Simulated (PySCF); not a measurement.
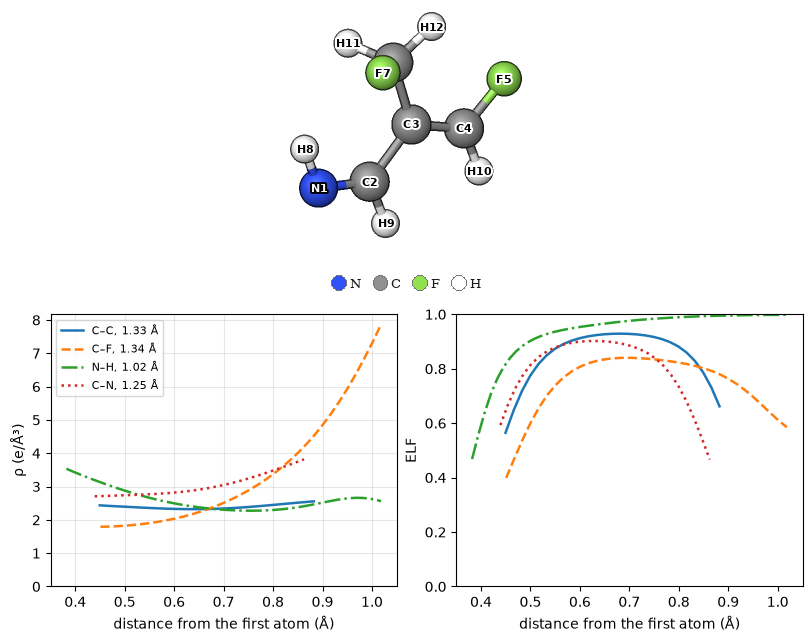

C$_{4}$H$_{5}$F$_{2}$N (SMILES [H]/N=C\C(=C\F)CF). Electron density and electron localisation function along straight lines between neighbouring atoms. The curves leave out the atomic cores. The structure is drawn too.

Geometry: GFN2-xTB.

Theory: PBE0/pcSseg-1, SCF density, gas phase, non-relativistic in PySCF.

```yaml
atoms:
  - { symbol: N, position_ang: [-1.9773, -0.7284, 0.8002] }
  - { symbol: C, position_ang: [-0.8786, -1.0545, 0.2895] }
  - { symbol: C, position_ang: [0.2388, -0.1915, -0.1283] }
  - { symbol: C, position_ang: [1.3265, -0.7571, -0.6487] }
  - { symbol: F, position_ang: [2.3792, -0.0524, -1.0723] }
  - { symbol: C, position_ang: [0.1172, 1.3034, 0.0083] }
  - { symbol: F, position_ang: [-0.2219, 1.6614, 1.2912] }
  - { symbol: H, position_ang: [-2.1121, 0.2656, 0.9755] }
  - { symbol: H, position_ang: [-0.7186, -2.1161, 0.1182] }
  - { symbol: H, position_ang: [1.4617, -1.8197, -0.7922] }
  - { symbol: H, position_ang: [-0.6772, 1.6876, -0.6451] }
  - { symbol: H, position_ang: [1.0636, 1.8009, -0.2223] }
```

> Compare the contacts.

C–C (1.33 Å): the density is about 2.3 e/Å³ at the midpoint; the ELF peaks at about 0.95 between the atoms; a multiple bond.
C–F (1.34 Å): ρ is about 2.3 e/Å³ halfway; the ELF peaks at about 0.85 between the atoms; a shared but strongly polarised pair.
N–H (1.02 Å): ρ is about 2.8 e/Å³ halfway; the ELF climbs to about 1 towards the hydrogen, as it does in any bond to H; an ordinary covalent bond to hydrogen.
C–N (1.25 Å): the density is about 2.9 e/Å³ at the midpoint; the ELF peaks at about 0.90 between the atoms; a short, multiple covalent bond.

The PBE0/pcSseg-1 NMR shielding run behind this (12 atoms in its input) took 18 s of wall time on one thread of Intel Xeon Platinum 8488C, with a peak memory of 0.7 GiB. The host was shared with other jobs.
